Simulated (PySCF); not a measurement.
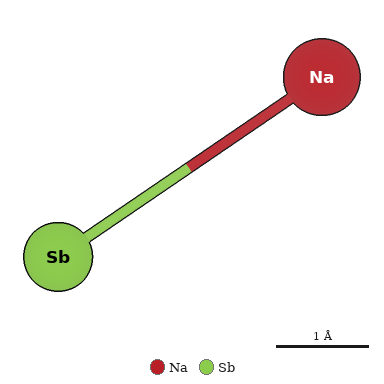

A diatomic species, drawn at its HF/3-21G (UHF) bond length. Charge +1, quartet. Singly occupied orbitals: π↑↑ σ↑. Program: PySCF 2.14.0; non-relativistic.

Give the equilibrium distance, the harmonic wavenumber and the dissociation energy to ground-configuration atoms with CAM-B3LYP/3-21G (UKS); CCSD/3-21G (UHF); HF/3-21G (UHF); PBE/3-21G (UKS); PBE0/3-21G (UKS); SCS-MP2/3-21G (UHF); r2SCAN/3-21G (UKS).

The species is NaSb(+).

| level | r_e (Å) | ω_e (cm⁻¹) | D_e (eV) |
| --- | --- | --- | --- |
| CAM-B3LYP/3-21G (UKS) | 3.377 | 107 | 0.37 |
| CCSD/3-21G (UHF) | 3.446 | 106 | 0.34 |
| HF/3-21G (UHF) | 3.495 | 95 | 0.27 |
| PBE/3-21G (UKS) | 3.421 | 104 | 0.38 |
| PBE0/3-21G (UKS) | 3.421 | 103 | 0.34 |
| SCS-MP2/3-21G (UHF) | 3.454 | 103 | 0.32 |
| r2SCAN/3-21G (UKS) | 3.452 | 98 | 0.25 |
